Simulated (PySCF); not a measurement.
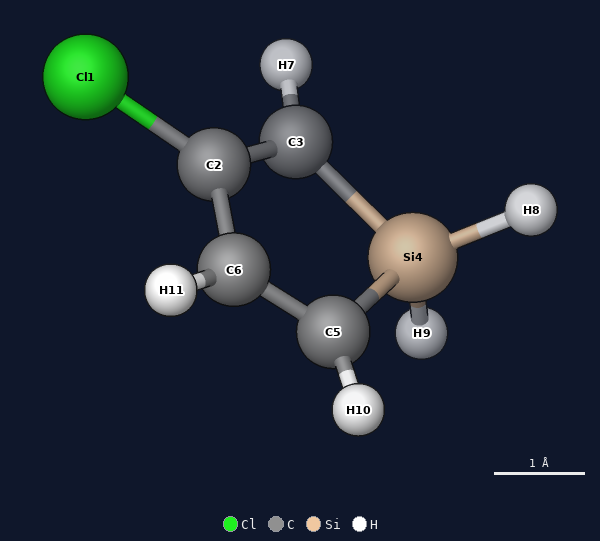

*The input geometry (ball-and-stick view, seen at a tilt; atoms are numbered from 1 in the order of the input).*

Bond lengths as drawn: C–C 1.34 to 1.47 Å, C–Cl 1.75 Å, C–H 1.07 to 1.09 Å, C–Si 1.83 to 1.87 Å and H–Si 1.46 to 1.47 Å.

# Run report: C4H5ClSi, geometry relaxation

C4H5ClSi, SMILES ClC1=C[SiH2]C=C1, computed with PBE0-D3(BJ)/def2-SVP geometry optimisation, gas phase (PySCF 2.14.0).

It belongs to a series of runs on one base structure; here: H on C replaced by Cl.

**The input**
```
{"job": {"xc": "PBE0", "basis": "def2-SVP", "d3": "d3bj", "grid": 1, "shake": 0.01, "kind": "geom"}, "charge": 0, "multiplicity": 1}
Cl     2.997520     0.017060     0.326080
C      1.254760    -0.044850     0.135510
C      0.537880    -1.178730     0.103840
Si    -1.229880    -0.740000    -0.110380
C     -0.799390     1.081080    -0.150450
C      0.522520     1.217150    -0.002410
H      1.025710    -2.146320     0.207400
H     -2.067090    -1.100990     1.042880
H     -1.817870    -1.214350    -1.354250
H     -1.444650     1.940410    -0.239180
H      1.058600     2.143700     0.025290
```

The first line tells a small driver script what to run in PySCF; the rest is the geometry in Å.

Command:
```bash
OMP_NUM_THREADS=1 python <driver script> task.json out
```

**Log**
```
step   0  E = -904.28607200  max force = 0.017453
step   1  E = -904.28927400  max force = 0.005183
step   2  E = -904.28939943  max force = 0.001735
step   3  E = -904.28941901  max force = 0.000774
step   4  E = -904.28942801  max force = 0.000216
optimisation converged
```

**Trajectory as extended XYZ (Å, eV, eV/Å), 5 frames, from step=0 to step=4**
```
11
Properties=species:S:1:pos:R:3:forces:R:3 step=0 energy=-24606.87738
Cl    2.9975    0.0171    0.3261   -0.5914   0.0247  -0.0579
C     1.2548   -0.0449    0.1355    0.6269  -0.2206   0.0508
C     0.5379   -1.1787    0.1038    0.8776  -0.8975   0.1519
Si   -1.2299   -0.7400   -0.1104    0.2116   0.6757   0.2281
C    -0.7994    1.0811   -0.1505   -0.5034   0.1300   0.0075
C     0.5225    1.2171   -0.0024   -0.0397  -0.3624  -0.0024
H     1.0257   -2.1463    0.2074    0.0083  -0.1088  -0.0116
H    -2.0671   -1.1010    1.0429   -0.3097  -0.1525   0.3000
H    -1.8179   -1.2144   -1.3542   -0.3494  -0.2968  -0.5922
H    -1.4446    1.9404   -0.2392   -0.3188   0.4267  -0.0908
H     1.0586    2.1437    0.0253    0.3880   0.7814   0.0165
11
Properties=species:S:1:pos:R:3:forces:R:3 step=1 energy=-24606.96451
Cl    1.2740   -0.0001   -0.1294    0.2665  -0.0345   0.0409
C    -0.4367   -0.1449   -0.2557   -0.0568   0.0868  -0.0206
C    -1.1093   -1.3113   -0.2598   -0.1339   0.1349  -0.0296
Si   -2.9093   -0.8320   -0.4506   -0.0886  -0.0751  -0.0365
C    -2.5291    1.0066   -0.4986   -0.0196  -0.0579   0.0039
C    -1.1943    1.1247   -0.3765    0.0247   0.0975   0.0150
H    -0.6111   -2.2760   -0.1795    0.0000  -0.0414   0.0021
H    -3.7736   -1.2309    0.7022    0.0179   0.0068   0.0084
H    -3.5422   -1.3529   -1.7042    0.0387   0.0279   0.0344
H    -3.1835    1.8760   -0.5909   -0.0071  -0.0338   0.0006
H    -0.6446    2.0747   -0.3551   -0.0419  -0.1113  -0.0186
11
Properties=species:S:1:pos:R:3:forces:R:3 step=2 energy=-24606.96792
Cl    1.2900   -0.0116   -0.1153   -0.0167  -0.0114   0.0044
C    -0.4301   -0.1377   -0.2561   -0.0475   0.0145  -0.0063
C    -1.1139   -1.2986   -0.2645    0.0742  -0.0413  -0.0025
Si   -2.9159   -0.8357   -0.4509    0.0203   0.0111  -0.0055
C    -2.5274    0.9994   -0.4982    0.0184   0.0892   0.0064
C    -1.1918    1.1298   -0.3787   -0.0437  -0.0582   0.0090
H    -0.6179   -2.2656   -0.1845   -0.0065  -0.0186   0.0074
H    -3.7739   -1.2358    0.7057    0.0170   0.0041   0.0047
H    -3.5457   -1.3540   -1.7036    0.0129   0.0092   0.0002
H    -3.1863    1.8647   -0.5902   -0.0138   0.0042  -0.0058
H    -0.6469    2.0790   -0.3620   -0.0145  -0.0029  -0.0120
11
Properties=species:S:1:pos:R:3:forces:R:3 step=3 energy=-24606.96845
Cl    1.2886   -0.0154   -0.1104   -0.0263   0.0251  -0.0014
C    -0.4321   -0.1380   -0.2560   -0.0062  -0.0225   0.0010
C    -1.1108   -1.3014   -0.2652   -0.0037  -0.0013  -0.0107
Si   -2.9120   -0.8333   -0.4511   -0.0231  -0.0058  -0.0012
C    -2.5318    1.0043   -0.4985    0.0202  -0.0398   0.0119
C    -1.1961    1.1279   -0.3794    0.0284   0.0224   0.0069
H    -0.6157   -2.2694   -0.1842   -0.0105   0.0065   0.0065
H    -3.7668   -1.2350    0.7068    0.0056  -0.0021   0.0065
H    -3.5407   -1.3508   -1.7037   -0.0002   0.0004  -0.0094
H    -3.1916    1.8691   -0.5909    0.0056  -0.0026  -0.0055
H    -0.6507    2.0760   -0.3656    0.0102   0.0198  -0.0046
11
Properties=species:S:1:pos:R:3:forces:R:3 step=4 energy=-24606.96870
Cl    1.2864   -0.0099   -0.1093    0.0067   0.0007   0.0028
C    -0.4329   -0.1384   -0.2557    0.0004  -0.0049   0.0004
C    -1.1115   -1.3021   -0.2654    0.0059   0.0111  -0.0090
Si   -2.9126   -0.8342   -0.4515   -0.0110  -0.0072  -0.0014
C    -2.5301    1.0026   -0.4980   -0.0074   0.0022   0.0064
C    -1.1949    1.1285   -0.3793    0.0048  -0.0043   0.0028
H    -0.6171   -2.2702   -0.1833   -0.0030   0.0026   0.0058
H    -3.7663   -1.2363    0.7072    0.0033  -0.0008   0.0029
H    -3.5413   -1.3507   -1.7049    0.0006   0.0032  -0.0025
H    -3.1898    1.8674   -0.5913   -0.0014  -0.0015  -0.0057
H    -0.6495    2.0772   -0.3667    0.0010  -0.0012  -0.0024
```

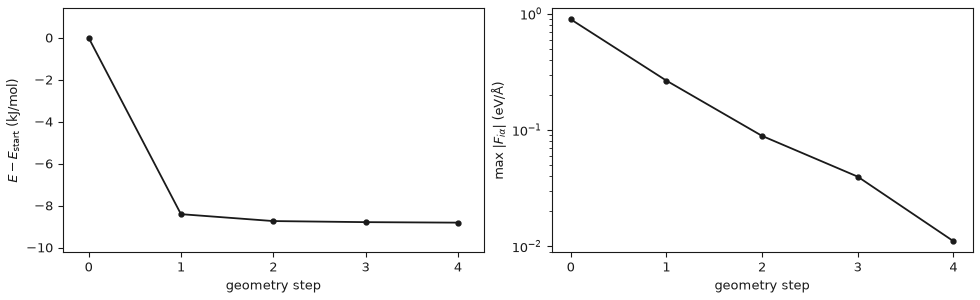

*Progress of the relaxation, step by step (steps are counted from 0).*

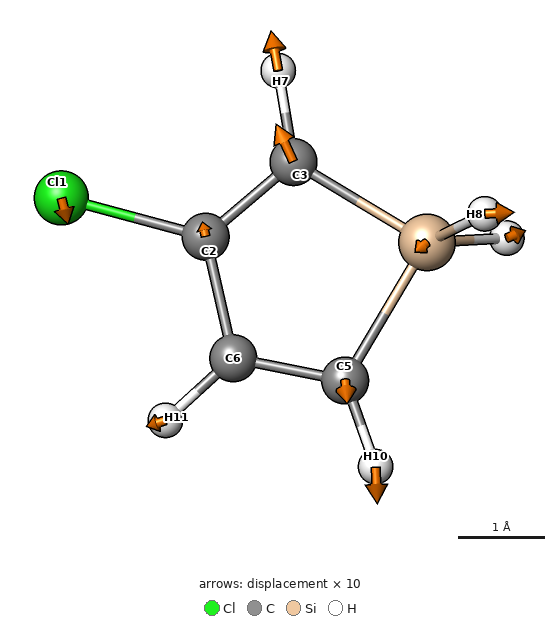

*The starting structure with the displacements as orange arrows, magnified 10 times (ball-and-stick view, seen at a tilt). The two geometries are laid on each other by the best rigid fit.*

The largest moves after the best rigid fit, 0.050 Å, are those of C3 and H7. By element the largest moves are C 0.050 Å, H 0.050 Å, Cl 0.033 Å, Si 0.021 Å. Among the contacts that change: Si4–H9 1.455 → 1.494 Å, C3–Si4 1.834 → 1.870 Å, Si4–H8 1.470 → 1.494 Å, Cl1–C2 1.754 → 1.730 Å. Among the angles that change: C2–C3–Si4 108.4° → 105.6°, H8–Si4–H9 111.1° → 108.5°, C3–Si4–C5 90.8° → 92.9°. Over 4 geometry steps the energy falls by 8.81 kJ/mol. The largest force component goes from 0.9 to 0.011 eV/Å. (Atoms are counted from 1 in the order of the input.)

**Key numbers**

- outcome: converged
- total energy: −904.289428 hartree
- dipole moment: 1.11 D
- point group: Cs
- hardware: 1 CPU thread, shared host
- wall time: 29 s
- peak memory: 0.5 GiB

Hardware: one thread of Arm Neoverse V1. The machine was shared with other jobs.
